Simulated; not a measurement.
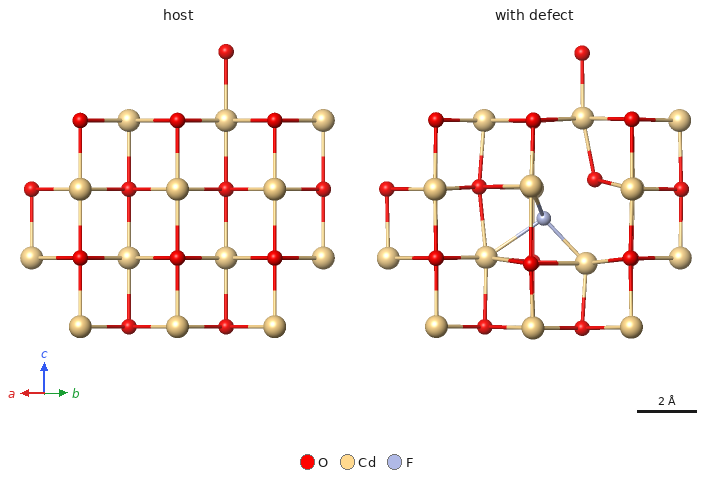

Left: perfect CdO. Right: the same region with one point defect, after relaxing the atoms in a supercell of 64 sites. A ball-and-stick model of the atoms within 6.0 Å of one point, in a slice 4.2 Å thick across the line of sight, seen along [110].

Method: DFT, PBEsol, PAW, plane waves. Settings: plane-wave cutoff 420 eV; k-point mesh 1 × 1 × 1; mesh shifted by (0.25, 0.25, 0.25); collinear spin. Fermi-Dirac smearing of 0.01 eV. The axes drawn are those of the host's conventional cell.

What kind of defect was made?

An extra fluorine atom is put between the host's atoms (an interstitial).

The charge state of the cell is 0.

What does the relaxation do around it?

The F atom starts with 4 O at 2.03 Å, 4 Cd at 2.03 to 2.04 Å around its place and ends with 4 Cd at 2.11 to 2.37 Å, 4 O at 2.19 to 2.46 Å. Of the host's atoms, an oxygen atom moves furthest from its site, by 0.55 Å. The F atom itself moves 0.37 Å from where it was put. The cell's net moment is 1.00 μB.

Time and hardware: the PBEsol relaxation behind this (65 atoms in its input) took 20 s of wall time on one NVIDIA GB300 GPU, with 8 threads of Arm Neoverse V2. The machine was shared with other jobs. The program was a development build.
